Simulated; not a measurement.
# SiC/MoS2/Mg: a contact from a semiconductor to a metal, part 4 of 6

Aim: where the metal's Fermi level sits in the semiconductor's gap in SiC/MoS2/Mg, and what the stack passes. The semiconductor is SiC zinc blende(111), undoped, with its far face capped by hydrogen, and the metal is Mg hcp(0001), with MoS2 3R layers between them (two layers in the relaxed core). After relaxation the nearest pair at the metal is Mg–S at 2.86 Å, at a slant. The common net has a side of 3.097 Å, which strains the semiconductor by +0.0 %, the layer between by -2.3 % and the metal by -2.9 %, against typed lattice constants near PBE's. The first steps treat the bulk crystals alone.

PBE+D3(BJ) DFT, plane waves, PAW files (the session's first sound run).

So far. Step 4 (Relaxation): The largest force component on a free atom ends at 0.019 eV/Å. At one or more of this run's solves the program warned of density in the dipole ramp over its bound, where dipole, forces and levels can be off.

**5. The contact's transmission, atomic planes in the barrier 3, gap between the electrodes 7.83 Å**

This step: PBE DFT, plane waves, PAW files; ballistic transmission by layer matching between semi-infinite leads.

System of this step: SiC/MoS2/Mg. The cell holds 30 atoms: 7 C, 7 Si, 2 S, 1 Mo, 12 Mg and 1 H. Cell: a = 3.097 Å, b = 3.097 Å, c = 66.569 Å, α = 90.0°, β = 90.0°, γ = 120.0°. Regions: left electrode, 14 atoms (7 C and 7 Si); barrier, 3 atoms (2 S and 1 Mo); right electrode, 12 atoms (12 Mg). Vacuum lies along c.

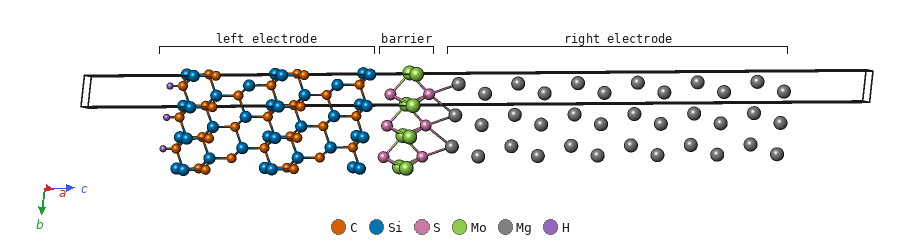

The cell of this step (carbon orange, silicon blue, sulfur pink, molybdenum green, magnesium grey, hydrogen purple). Bonds to atoms that aren't drawn are left out. 1×3×1 cells are drawn. Some periodic images of atoms are drawn too.

The semiconductor is one lead and the metal the other. The lead's open channels mark its band edges against the Fermi level.

input.yaml reads:

```yaml
crystal:
  lattice:
    - [3.097, 0.0, 0.0]
    - [-1.5485, 2.6820806755, 0.0]
    - [0.0, 0.0, 66.5690376445]
  atoms:
    - { symbol: C, position: [0.66666667, 0.33333333, 0.1216781898] }
    - { symbol: Si, position: [0.0, 0.0, 0.1310313134] }
    - { symbol: C, position: [0.0, 0.0, 0.1593436927] }
    - { symbol: Si, position: [0.33333333, 0.66666667, 0.1686968162] }
    - { symbol: C, position: [0.33333333, 0.66666667, 0.1970091955] }
    - { symbol: Si, position: [0.66666667, 0.33333333, 0.206362319] }
    - { symbol: C, position: [0.66666667, 0.33333333, 0.2346746983] }
    - { symbol: Si, position: [0.0, 0.0, 0.2440278219] }
    - { symbol: C, position: [0.0, 0.0, 0.2723402011] }
    - { symbol: Si, position: [0.33333333, 0.66666667, 0.2816933247] }
    - { symbol: C, position: [0.33333333, 0.66666667, 0.3100057039] }
    - { symbol: Si, position: [0.66666667, 0.33333333, 0.3193588275] }
    - { symbol: C, position: [0.66666667, 0.33333333, 0.3478081859] }
    - { symbol: Si, position: [0.0, 0.0, 0.3567315152] }
    - { symbol: S, position: [0.33333333, 0.66666667, 0.3914910385] }
    - { symbol: Mo, position: [0.0, 0.0, 0.4161125652] }
    - { symbol: S, position: [0.33333333, 0.66666667, 0.4409182712] }
    - { symbol: Mg, position: [0.66666667, 0.33333333, 0.4744096906] }
    - { symbol: Mg, position: [0.33333333, 0.66666667, 0.5125739467] }
    - { symbol: Mg, position: [0.66666667, 0.33333333, 0.5505089897] }
    - { symbol: Mg, position: [0.33333333, 0.66666667, 0.5887686584] }
    - { symbol: Mg, position: [0.66666667, 0.33333333, 0.6270283272] }
    - { symbol: Mg, position: [0.33333333, 0.66666667, 0.665287996] }
    - { symbol: Mg, position: [0.66666667, 0.33333333, 0.7035476648] }
    - { symbol: Mg, position: [0.33333333, 0.66666667, 0.7418073336] }
    - { symbol: Mg, position: [0.66666667, 0.33333333, 0.7800670024] }
    - { symbol: Mg, position: [0.33333333, 0.66666667, 0.8183266712] }
    - { symbol: Mg, position: [0.66666667, 0.33333333, 0.85658634] }
    - { symbol: Mg, position: [0.33333333, 0.66666667, 0.8948460088] }
    - { symbol: H, position: [0.66666667, 0.33333333, 0.1051539912] }
kpoints:
  mp_grid: { grid: [12, 12, 1] }
scf:
  occupations: { method: fermi_dirac, width: 0.1 }
  max_iter: 150
hamiltonian:
  xc: pbe
efield:
  axis: 3
  dipole_correction: true
output:
  transmission:
    kmesh: [18, 18]
    e_range: [-2.5, 2.5]
    de: 0.05
    leads: [[5, 7], [23, 25]]
  dos: { projected: true, e_range: [-6, 5], de: 0.05 }
  write_potential: true
  write_density: true
  volumetric_format: npy
  elf: true
```

Started as:

```sh
$ dft run input.yaml --threads 4 --pin off --max-ram 10240MiB --backend cpu --events-out ev --progress --plain --runs-dir out
```

Numbers of over 12 decimals in the logs are rounded to 6 here.

What it wrote:

```text
[...]
Crystal: 30 atoms, lattice volume = 552.949 Å³
Basis set: ecut = 420 eV, 10747 PW (Γ)
Bands: 132, of which v1, the nominal top of the filled ones, is band 102 counted from 1 (101 counted from 0)
Symmetry: 6 space group operations
[...]
k-points: 19 of 144 (time reversal used)
[...]
SCF iter   1: F=—  HF=-36072.658178 eV  |F-HF|=—  |Δ(HF+E_count)|=         —  Δρ=5.37e-3  dr2=1.78e1  ethr=1.77e-3  p=-0.063 e·Å  D=-2.07e-2 V/Å  ΔV_dip=1.38 eV  dr2_dipole=1.20e1  V_vac-E_F(+/−)=3.73/2.40 eV  ⟨swp⟩=10.2  Hψ=13431  notcnv=0  defer=125
[...]
SCF iter  22: F=-36072.518031 eV  HF=-36072.518031 eV  |F-HF|=1.57e-8  |Δ(HF+E_count)|=   3.02e-7  Δρ=1.06e-6  dr2=2.00e-8  ethr=4.93e-11  p=-0.031 e·Å  D=-1.03e-2 V/Å  ΔV_dip=0.68 eV  dr2_dipole=8.76e-11  V_vac-E_F(+/−)=3.68/3.04 eV  ⟨swp⟩=17.1  Hψ=11781  notcnv=0
[...]
SCF 1 converged in 22 iterations: F = -36072.518031 eV  dr2 = 2.00e-8
[...]
transmission: 198 of 1961 steps passed
transmission: 394 of 1961 steps passed
[...]
transmission: 1961 of 1961 steps passed
WARN: The output density's exchange-correlation potential varies sharply where the density is thin. Do not read a vacuum level from v_tot or v_xc, or from such a field of the output density. On a cell that repeats whose density bears no net charge and no dipole along the vacuum's axis use v_es (v_loc + v_h of the components); under efield.dipole_correction with no amplitude use v_es + v_field, which holds any externa [...]
SCF converged after 22 iterations
Free energy (F): -36072.518031 eV
[...]
Internal energy: -36072.269356 eV  (E = F + TS)
E sigma→0 (E₀):  -36072.393693 eV
Entropy (-TS):   -0.248675 eV (-8.289 meV/atom)
Fermi energy:    6.290527 eV
Dipole field:    D = -0.010291 V/Å  (p = -0.031446 e·Å, saw-weighted, corrected)
Work function:   Φ+ = 3.6799 eV (in doubt: plateau slope 2.9e-1 eV/Å)   Φ− = 3.0389 eV
[...]
--- Band table (eV; the first three rows and the last of 19) ---
  k-point 0: bands = [... 98 lower, 4.9366, 5.1380, 5.1380, 5.4436, 6.2859, 7.2027, 7.5756, 7.5756, ... 26 higher]
  k-point 1: bands = [... 98 lower, 4.7790, 4.8703, 5.0661, 5.5477, 6.3718, 7.0896, 7.3809, 7.5067, ... 26 higher]
  k-point 2: bands = [... 98 lower, 4.6355, 4.8519, 5.0000, 5.7584, 6.3798, 6.8333, 7.2541, 7.2947, ... 26 higher]
  k-point 18: bands = [... 98 lower, 6.0924, 6.2068, 6.2157, 6.2409, 6.4133, 6.4323, 6.4742, 6.7481, ... 26 higher]
--- Transmission ---
  basis      : 73 plane waves across, 53 finite elements along
  points     : 37, standing for a mesh of 18 x 18
  energies   : 101 from -2.500000 to 2.500000 eV about the Fermi level, 0.050000 eV apart; the leads are filled to 0.000000 eV, and channels, transmission and decay are at 0.000000 eV
  crystal 0  : C1Si1, at the sites [5, 7], period 2.5074 Å, over 16.30 Å; its Hamiltonian steps by up to 28.3 meV: too much for a lead, lay more layers or, if its atoms are ordered, name the step of that order
    offset         : up to 0.0000 Å between an atom of the period and one for which it stands
    channels       : 0.000000e0 a spin
    conductance    : none, the energies end too early or step too widely for 300 K: set another output.transmission.e_range or a lower de, or, where they end at an eighth of basis.ecutwfc, a higher one
    slowest decay  : 0.1122 /Å at (0.5000, 0.0000)
  crystal 1  : Mg2, at the sites [23, 25], period 5.0938 Å, over 25.47 Å; its Hamiltonian steps by up to 8.5 meV
[...]
channels       : 7.438272e-1 a spin
[...]
slowest decay  : 0.0162 /Å at (0.2778, 0.0556)
  junction   : crystal 0 to crystal 1, 16.88 to 43.71 Å
    transmission   : 0.000000e0 a spin
[...]
```

Run time: 2.9 min. Hardware: 4 threads of Arm Neoverse V2, shared host; peak memory 2.7 GiB; 11 min of CPU time.

In the SCF lines HF is the Harris–Foulkes energy and dr2 the Hartree energy of the density residual, in eV; the loop may stop once dr2 is under the threshold and the program's other checks hold. Hψ counts applications of the Hamiltonian.

This step gave:

| Quantity | Value |
| --- | --- |
| free energy | -36072.5180 eV |
| Fermi energy | 6.291 eV |
| level to which the leads are filled | 0 eV from the Fermi level |
| transmission at the Fermi level (a spin, zone mean) | 0 |
| channels of the lower lead | 0 |
| channels of the upper lead | 0.7438 |
| potential step in the lower lead | 28.3 meV |
| potential step in the upper lead | 8.5 meV |

One spin. Transmission, zone mean against energy, zero at the Fermi level:

| energy (eV) | transmission, zone mean |
| --- | --- |
| -2.500 | 0.182 |
| -2.200 | 0.236 |
| -2.000 | 0.106 |
| -1.500 | 0.00121 |
| -1.000 | 0 |
| -0.500 | 0 |
| 0.000 | 0 |
| 0.500 | 0.00489 |
| 1.000 | 0.0568 |
| 1.500 | 0.101 |
| 2.000 | 0.134 |
| 2.150 | 0.181 |
| 2.500 | 0.151 |

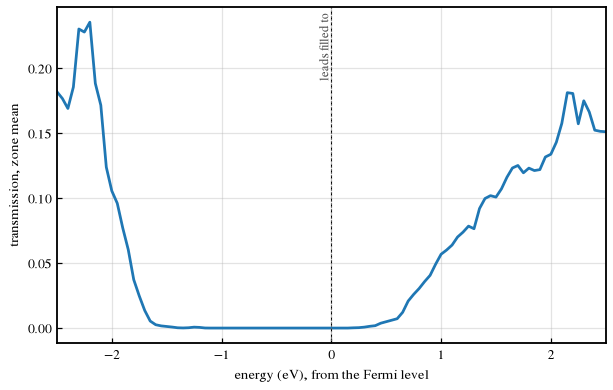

Transmission, zone mean against energy.

One spin. Table of open channels, zone mean by energy, zero at the Fermi level:

| energy (eV) | lower lead | upper lead |
| --- | --- | --- |
| -2.500 | 1.37 | 0.836 |
| -2.000 | 0.75 | 0.948 |
| -1.500 | 0.324 | 1 |
| -1.000 | 0 | 0.929 |
| -0.500 | 0 | 0.818 |
| 0.000 | 0 | 0.744 |
| 0.500 | 0.0648 | 0.954 |
| 1.000 | 0.176 | 1.25 |
| 1.500 | 0.306 | 1.29 |
| 2.000 | 0.528 | 1.23 |
| 2.500 | 0.639 | 1.47 |

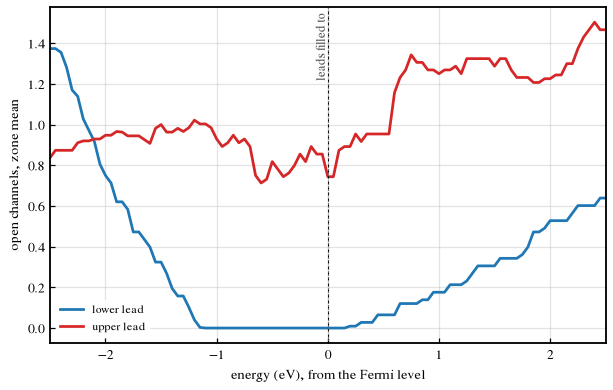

Open channels, zone mean against energy.

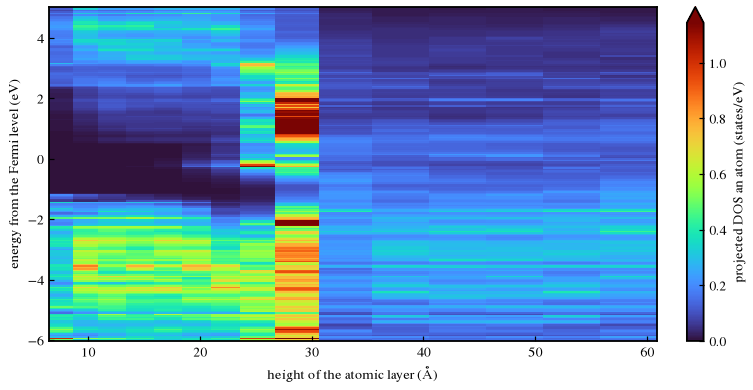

Projected DOS an atom over height of the atomic layer and energy from the Fermi level. Layers: H C Si C Si C Si C Si C Si C Si C Si S Mo S Mg Mg Mg Mg Mg Mg Mg Mg Mg Mg Mg Mg; projections on atoms miss part of the total, and the computed bands can run out at the top of the range; a column is the mean of 2 neighbouring layers, the last of those left over.

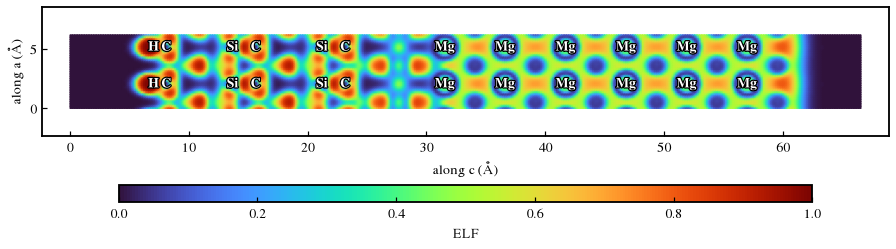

ELF in the ca plane at fractional y = 0.333, with atoms of C and Si and Mg and H within 0.2 Å of it. It is the smooth field of the valence electrons, not physical close to the nuclei.

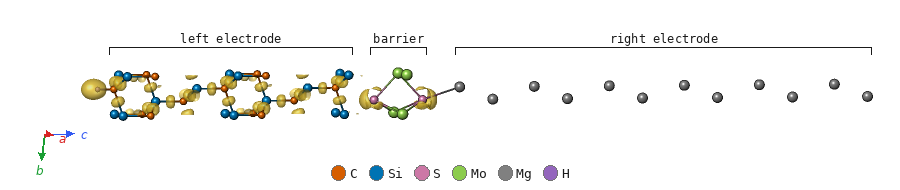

Surface of ELF = 0.85. Bonds to atoms that aren't drawn are left out.

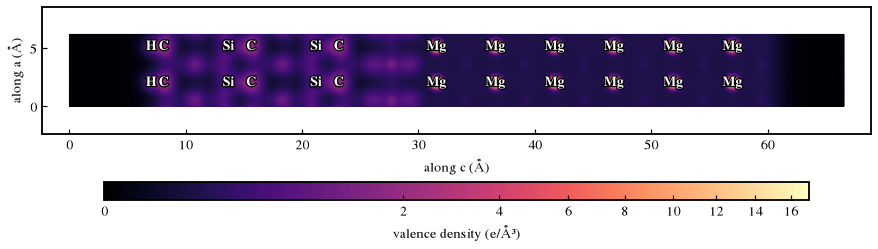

Valence density in the ca plane at fractional y = 0.333, with atoms of C and Si and Mg and H within 0.2 Å of it. It is the smooth field of the valence electrons, not physical close to the nuclei. The colour scale is stretched toward low values.

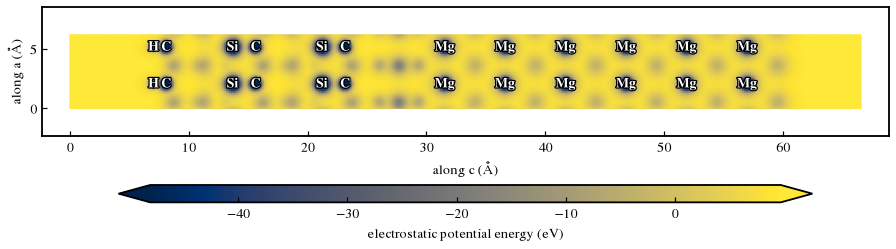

Electrostatic potential energy in the ca plane at fractional y = 0.333, with atoms of C and Si and Mg and H within 0.2 Å of it. With pseudopotentials it is smooth inside the atoms' cores, unlike the true potential.

The semiconductor's channels close between -1.15 and +0.20 eV. In the worse lead the potential repeats within 28 meV, which the program flags as too much for a lead, so a field runs through the lead, as a polar stacking gives, or the lead is short. At one or more of this run's solves the program warned of density in the dipole ramp over its bound, where dipole, forces and levels can be off.

(Part 4 of 6 ends here.)

[Logs are printed without paths, hosts, clocks, repeated set-up lines and the standing remarks that a program may print on its own settings, such as how far it seeks lower states.]

[Hosts, paths, dates, database ids (printed as entryN), source tags and the programs' standing remarks are cut or masked in the printed files.]
